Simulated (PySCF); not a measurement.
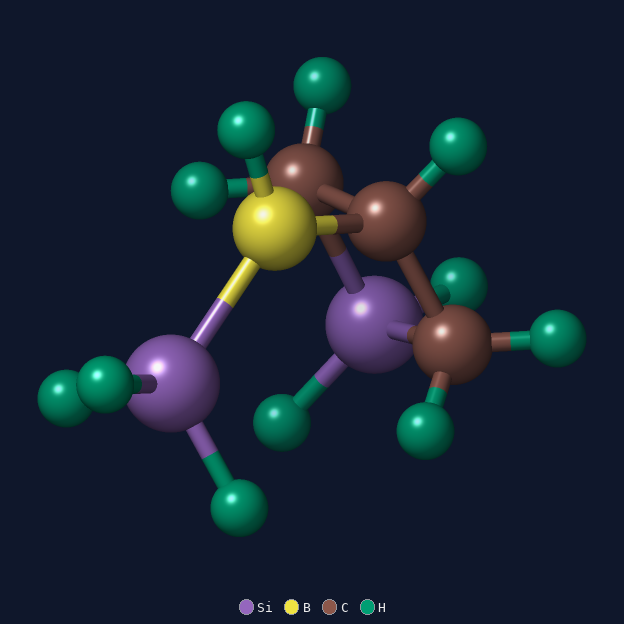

Computed geometry: GFN2-xTB optimisation. No frequency run is at hand to confirm it as a minimum. Method: CAM-B3LYP/def2-SVPD, gas phase (PySCF 2.14.0). Excitations: vertical, linear response.

Computed properties:

The species is C₃H₁₁BSi₂ (`[SiH3]BC1C[SiH2]C1`).
- dipole moment: 1.60 D
- HOMO energy (Kohn–Sham orbital): −9.13 eV
- LUMO energy (Kohn–Sham orbital): −0.63 eV
- HOMO–LUMO gap: 8.50 eV
- mean static polarisability: 100.9 bohr³
- lowest vertical singlet excitation: 4.83 eV
- its oscillator strength: 0.008
- brightest of the 8 lowest singlets: 7.24 eV
- its oscillator strength: 0.10

The geometry is semi-empirical. Around B, Si such bond lengths and angles can be off by a tenth of an ångström or more and by several degrees, and values that hang on the shape move with them.

Cost: the TDDFT CAM-B3LYP/def2-SVPD run behind this (17 atoms in its input) took 1.9 min of wall time on one thread of Intel Xeon at 2.5 GHz, with a peak memory of 0.95 GiB. The host was shared with other jobs.
